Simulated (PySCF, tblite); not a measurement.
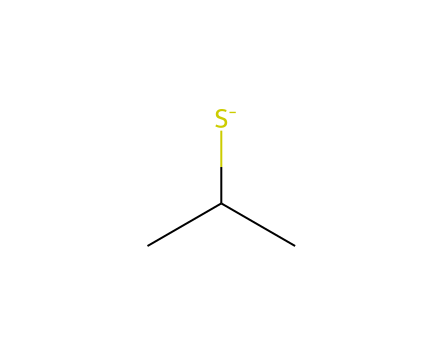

Skeletal drawing of a molecule. State: charge −1, singlet.

Transcribe the drawing into SMILES.

CC(C)[S-]

Give the formula, hydrogens included.

C3H7S, charge -1.

An optimisation with GFN2-xTB gave a structure of which point group?

Cs.

The parts below concern this one geometry. Atoms keep their numbers from picture to picture. The computed structure is the end point of a GFN2-xTB optimisation. A GFN2-xTB frequency run at this geometry shows a minimum.

## Shape

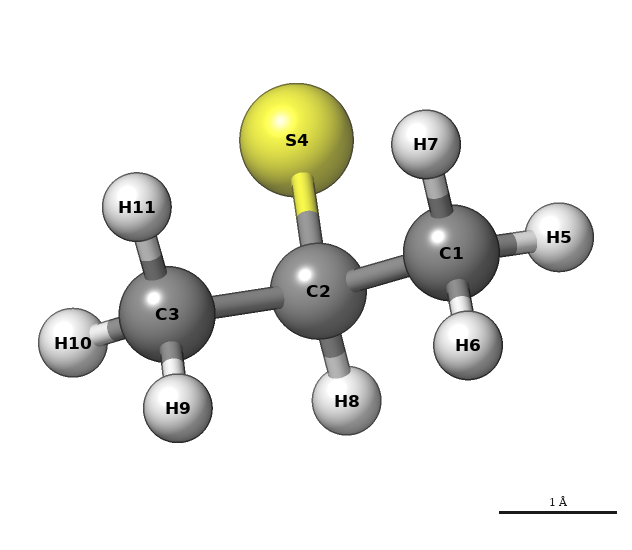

The atoms are numbered. A GFN2-xTB frequency run at this geometry shows a minimum.

Give the bond lengths.

```tsv
bond	length (Å)	order
C1–C2	1.528	single
C1–H5	1.089	single
C1–H6	1.096	single
C1–H7	1.090	single
C2–C3	1.528	single
C2–S4	1.812	single
C2–H8	1.104	single
C3–H9	1.096	single
C3–H10	1.089	single
C3–H11	1.090	single
```

## NMR shielding

The questions are on isotropic NMR shieldings of the H atoms. A GFN2-xTB frequency run at this geometry shows a minimum. Level of theory: GIAO PBE0/pcSseg-1 NMR shielding, non-relativistic, gas phase (PySCF 2.14.0).

Which H atom is the most shielded (lowest chemical shift)?

H7, H11 (31.03 ppm).

Which H atom is the least shielded (highest chemical shift)?

H8 (28.21 ppm).

How wide is the range of H shifts?

2.82 ppm.

Give the isotropic NMR shieldings of the H atoms atom by atom.

```tsv
atom	σ (ppm)
H5	30.42
H6	30.44
H7	31.03
H8	28.21
H9	30.44
H10	30.43
H11	31.03
```

## Charges

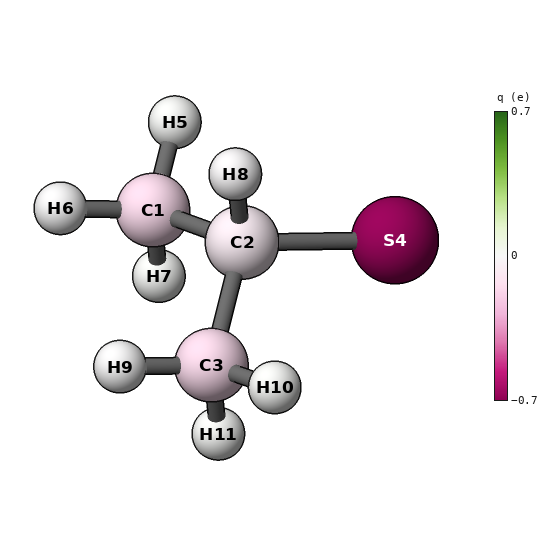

Atoms are coloured by their Hirshfeld charges. A GFN2-xTB frequency run at this geometry shows a minimum. Method: PBE0/pcSseg-1, gas phase (PySCF 2.14.0).

Which atom carries the highest charge (most positive or least negative)?

H5, H7, H10, H11 (0.01 e).

And the lowest?

S4 (−0.66 e).

Give the Hirshfeld charges atom by atom.

| atom | value (e) |
| --- | --- |
| C1 | −0.15 |
| C2 | −0.06 |
| C3 | −0.15 |
| S4 | −0.66 |
| H5 | 0.01 |
| H6 | 0.00 |
| H7 | 0.01 |
| H8 | −0.01 |
| H9 | 0.00 |
| H10 | 0.01 |
| H11 | 0.01 |

## Quadrupole coupling

A GFN2-xTB frequency run at this geometry shows a minimum. Electric field gradients from the ground-state density, PBE0/pcSseg-1 (PySCF 2.14.0), non-relativistic apart from any core potentials.

Give the largest field-gradient component, the quadrupole coupling constant and the asymmetry for 33S at S4 (Q = −67.81 mb), 2H at H5 (Q = 2.86 mb), 2H at H6 (Q = 2.86 mb).

| atom | V_zz (a.u.) | e²qQ/h (MHz) | η |
| --- | --- | --- | --- |
| S4 | 2.848 | −45.4 | 0.01 |
| H5 | 0.318 | 0.214 | 0.02 |
| H6 | 0.309 | 0.208 | 0.01 |

One of the runs behind this, the PBE0/pcSseg-1 NMR shielding run (11 atoms in its input), needed 8 s (wall time) on one thread (processor not recorded).
